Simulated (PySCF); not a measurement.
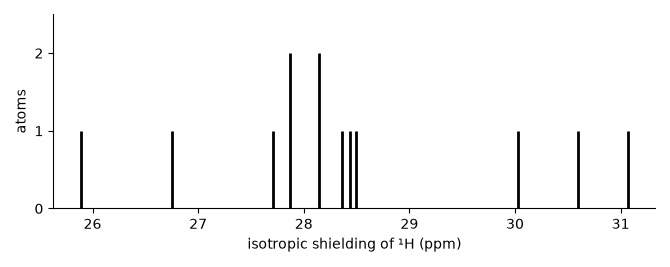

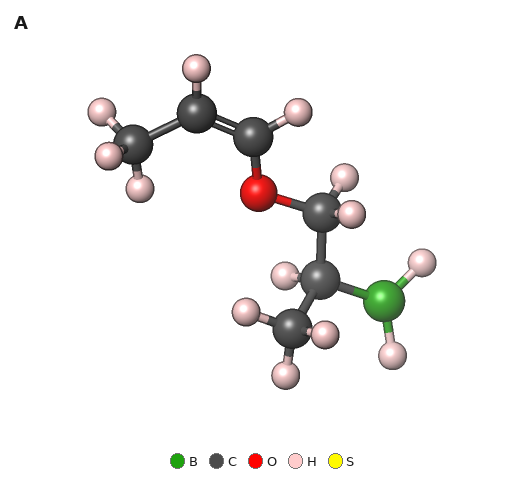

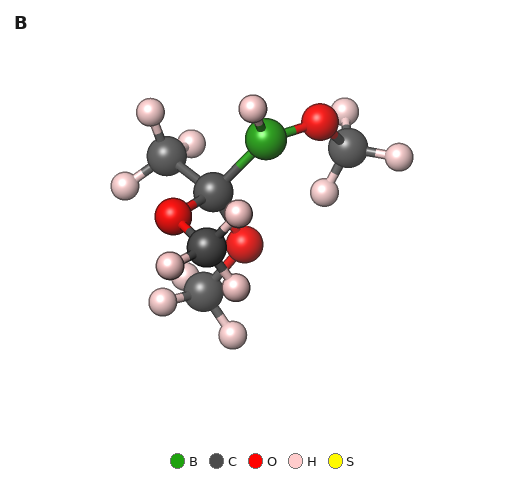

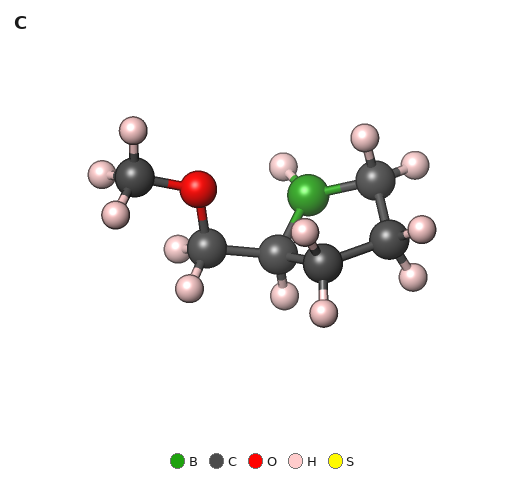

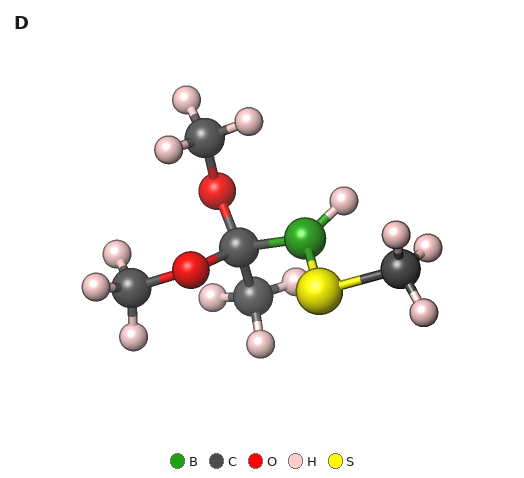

The sticks are computed shieldings of one of the molecules, for one fixed geometry (GFN2-xTB) with near-equal lines merged to their mean. Low shielding means a high chemical shift. Method: GIAO PBE0/pcSseg-1 NMR shielding, non-relativistic, gas phase (PySCF 2.14.0).

Which molecule gives this pattern?

Answer. B, `COBC(C)(OC)OC`. Its 13 H atoms give lines at 25.89, 26.75, 27.71, 27.87 (2 atoms), 28.15 (2 atoms), 28.36, 28.44, 28.49, 30.03, 30.59, 31.07 ppm.

The geometry is semi-empirical. Around B such bond lengths and angles can be off by a tenth of an ångström or more and by several degrees, and values that hang on the shape move with them.

Cost: 4 timed runs behind this (PBE0/pcSseg-1 NMR shielding; inputs of 21 to 22 atoms) took 69 to 99 s of wall time each, on one thread of Arm Neoverse N1. The hosts were shared with other jobs, which can slow a run.
